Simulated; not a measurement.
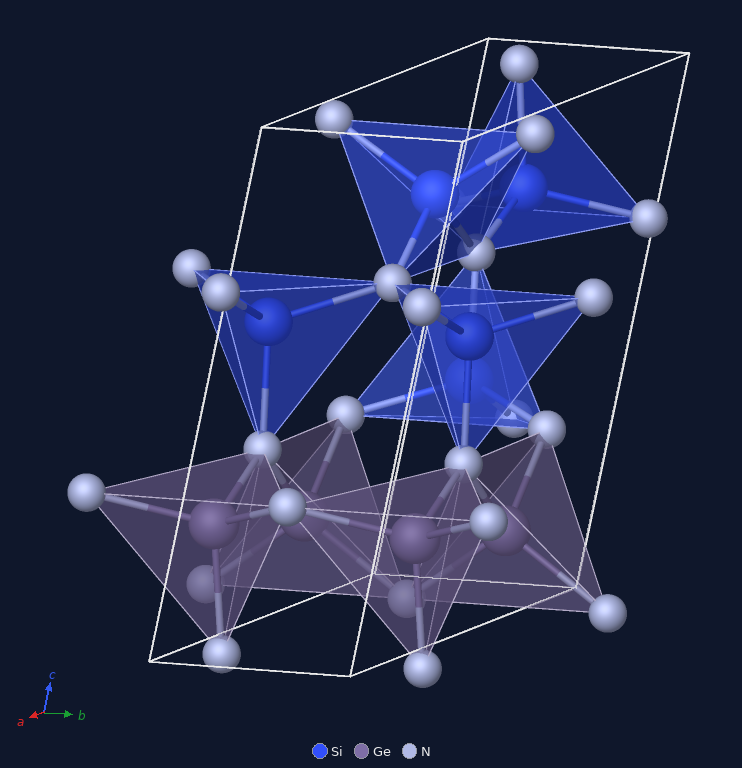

Structure drawing (polyhedral), viewed slightly off an axis. The conventional unit cell is outlined; an atom on or near a face, edge or corner is repeated at each equivalent position. Some neighbours outside the box are added.

Si$_{2}$GeN$_{4}$, space group Pm (No. 6), a = 7.727 Å, b = 2.962 Å, c = 7.751 Å, α = 90.00°, β = 119.69°, γ = 90.00°. The model was built from a structure type filled with these elements by a generator (whether the compound takes this form wasn't checked). Earlier steps of the study may have refined or changed the cell and positions. An electronic-structure calculation with the program was run on it.

This one geometry was computed with an electronic-structure code (DFT, plane waves, PAW) at five levels of theory: PBE0, PBE, HSE06, r2SCAN and PBE with spin-orbit coupling. It was relaxed beforehand with r2SCAN.

Which level gives the highest pressure at this volume, and what does that say about its equilibrium volume?

Highest: PBE (6.0 GPa) and PBE with spin-orbit coupling (5.9 GPa), which points to the largest equilibrium volume. Lowest, with the smallest volume: PBE0 (-0.8 GPa) and HSE06 (-0.6 GPa). Levels within 0.5 GPa of each other can't be told apart.

How does the band gap change with the level of theory?

PBE with spin-orbit coupling: a gap of 3.74 eV, indirect; PBE: a gap of 3.74 eV, indirect; r2SCAN: a gap of 4.27 eV, indirect; HSE06: a gap of 5.26 eV, indirect; PBE0: a gap of 6.01 eV, indirect.

Collect the results in a table.

| level | cutoff (eV) | k-mesh of the run's cell | gap (eV) | pressure (GPa) |
| --- | --- | --- | --- | --- |
| PBE0 | 420 | 2×6×2 | 6.01 | -0.8 |
| PBE | 420 | 4×8×4 | 3.74 | 6.0 |
| HSE06 | 420 | 2×6×2 | 5.26 | -0.6 |
| r2SCAN | 500 | 4×8×4 | 4.27 | 0.0 |
| PBE with spin-orbit coupling | 420 | 4×8×4 | 3.74 | 5.9 |

Gaps are taken on the k-mesh, the band path or extra points of each run.

Cost: 5 timed runs behind this (inputs of 14 atoms) needed 5.3 s to 1.9 min of wall time each (median 18 s), on one NVIDIA H100 GPU, with 2 threads of AMD EPYC 7R13 (Zen 3). Of these: PBE band structure, 5.3 s; r2SCAN single point, 8.6 s; HSE06 single point, 60 s; PBE0 single point, 1.9 min. This isn't a like-for-like benchmark. The hosts were shared, so the times are rough. The program was a development build.
